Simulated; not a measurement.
A series of calculations on SiH₅OCl

**1. Relaxation**

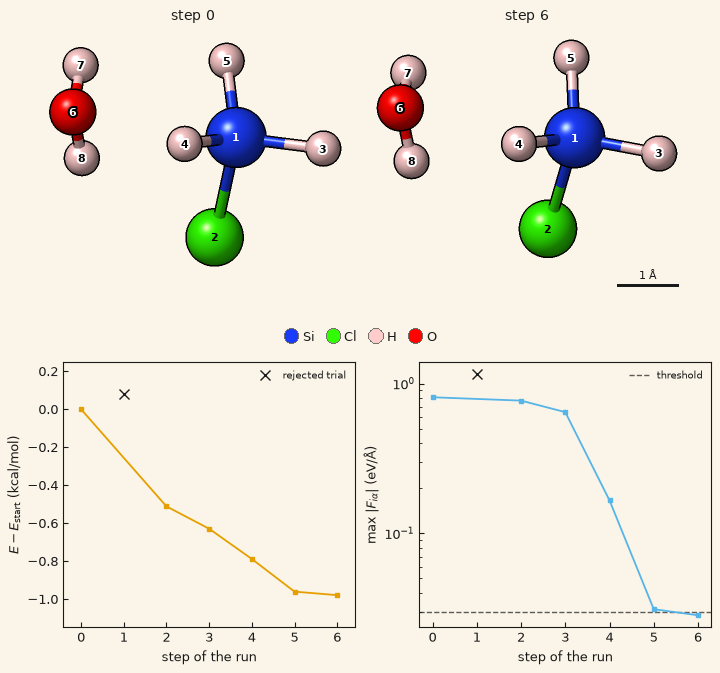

First and last geometry of a relaxation of SiH5OCl, with the history of the run. Style: ball-and-stick. Shown at a tilt.

The run was meant to prepare an end point of a later path (reaction) calculation, from a guessed geometry; whether the relaxed structure still is that end point isn't judged here.

All numbers below come from RKS B3LYP-D4/def2-SVP. (no spin polarisation; force threshold 0.03 eV/Å; at most 50 steps)

> Did the run converge, and what did it change?

It converged. The atom that moves furthest after the best rigid fit is H7 (0.28 Å). Largest moves by element: H 0.28 Å, Cl 0.18 Å, O 0.13 Å, Si 0.07 Å. Some distances before and after: Si1–Cl2 2.119 → 2.100 Å, O6–H8 0.987 → 0.969 Å, Si1–H5 1.491 → 1.483 Å, Si1–H3 1.496 → 1.489 Å. Bond angles that change, for instance: Cl2–Si1–H3 102.1° → 105.6°. Over 5 accepted moves (6 points after the start) the energy falls by 0.98 kcal/mol. Largest force component: 0.81 eV/Å at the start, 0.028 eV/Å at the end. The line search rejected the trial step at point 1 of the run, counted from 0. Cost: 19 s on 1 thread of Arm Neoverse V1, with other jobs on the host, peak memory 0.14 GiB.

Limits of the set-up: the start holds two separate molecules, 2.5 Å apart at their closest, whose relative position is a soft coordinate.

**2. Relaxation**

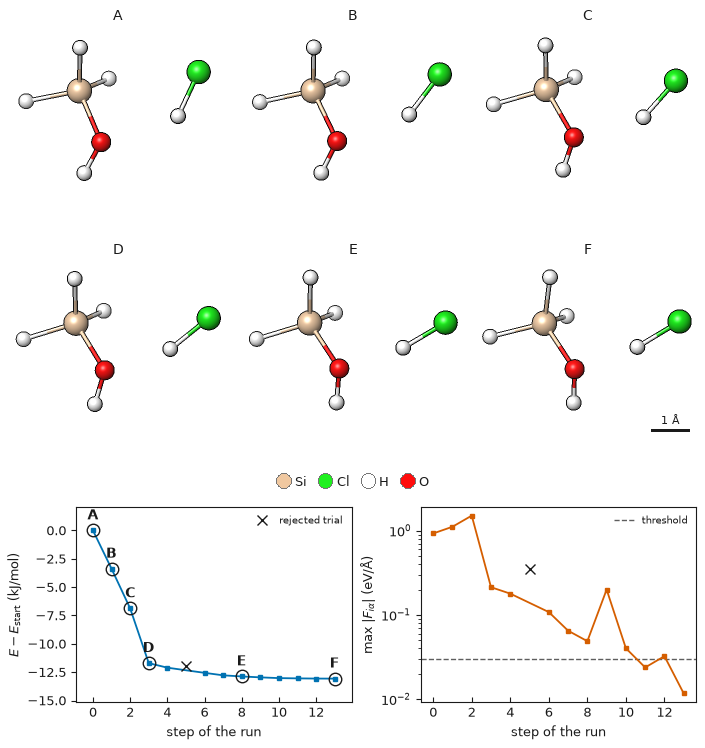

Frames of a relaxation of SiH5OCl, marked on the history of the run. The picture is a ball-and-stick view, seen at a tilt.

The run was meant to prepare an end point of a later path (reaction) calculation, from a guessed geometry; whether the relaxed structure still is that end point isn't judged here.

The calculation used an electronic-structure code, RKS B3LYP-D4/def2-SVP. Settings: no spin polarisation; force threshold 0.03 eV/Å; at most 50 steps.

Describe the path.

Answer. Over 12 accepted moves (13 points after the start) the energy falls by 13.1 kJ/mol. Largest force component: 0.93 eV/Å at the start, 0.012 eV/Å at the end. The line search rejected the trial step at point 5 of the run, counted from 0. The Cl atom moves most after the best rigid fit: 0.63 Å. Largest moves by element: Cl 0.63 Å, H 0.55 Å, O 0.21 Å, Si 0.15 Å. Some distances before and after: Cl–H 1.333 → 1.310 Å, O–Si 1.683 → 1.691 Å, H–Si 1.497 → 1.492 Å. Among the angles between lasting bonds that change: H–Si–O 108.4° → 105.4°, Si–O–H 114.8° → 117.4°, H–Si–O 107.7° → 109.8°. Among other motions, groups turn about O–Si by about 35°. From step 0 to 1: the Cl atom moves most (0.20 Å), energy −3.38 kJ/mol. From step 1 to 2: an H atom moves most (0.20 Å), energy −3.50 kJ/mol. From step 2 to 3: the Cl atom moves most (0.12 Å), energy −4.83 kJ/mol. From step 3 to 8: an H atom moves most (0.21 Å), energy −1.18 kJ/mol. From step 8 to 13: an H atom moves most (0.13 Å), energy −0.19 kJ/mol.

Limits of the set-up: the start holds two separate molecules, 2.2 Å apart at their closest, whose relative position is a soft coordinate.

**3. Path**

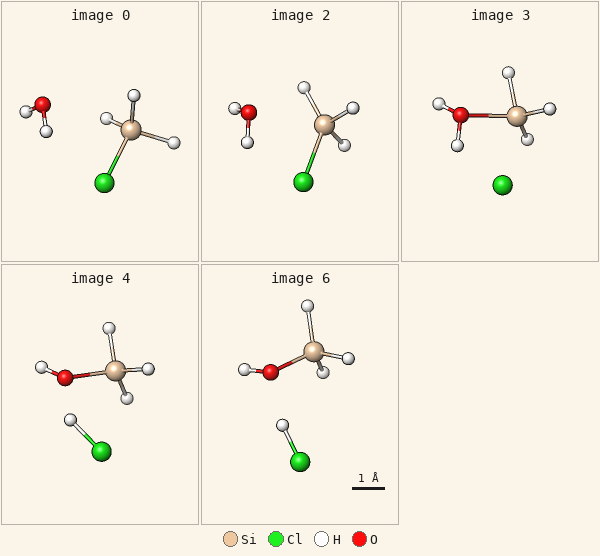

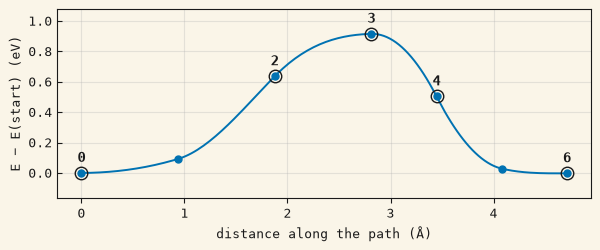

A nudged-elastic-band calculation for SiH₅OCl, made up at the start of SiH$_{3}$Cl and H₂O. Images are numbered from 0 (start) to 6 (end). Style: ball-and-stick. Shown at a tilt.

Computed with RKS B3LYP-D4/def2-SVP. Settings: 5 movable images; climbing image; force threshold 0.05 eV/Å; iteration limit 60; starting path through a guess of the saddle point.

Read off the barrier and say what moves.

Answer. The barrier is about 0.91 eV in both directions, with image 3 at the top; the ends have nearly the same energy. Breaking: H–O (0.97 → 1.82 Å), Cl–Si (2.10 → 3.84 Å). Forming: Cl–H (2.52 → 1.31 Å), O–Si (3.07 → 1.69 Å). The band is converged.

Limits of the set-up: the start holds two separate molecules, 2.5 Å apart at their closest, whose relative position is a soft coordinate.

Cost: 4.3 min on 1 thread of Arm Neoverse V1, on a shared host, peak memory 0.17 GiB.
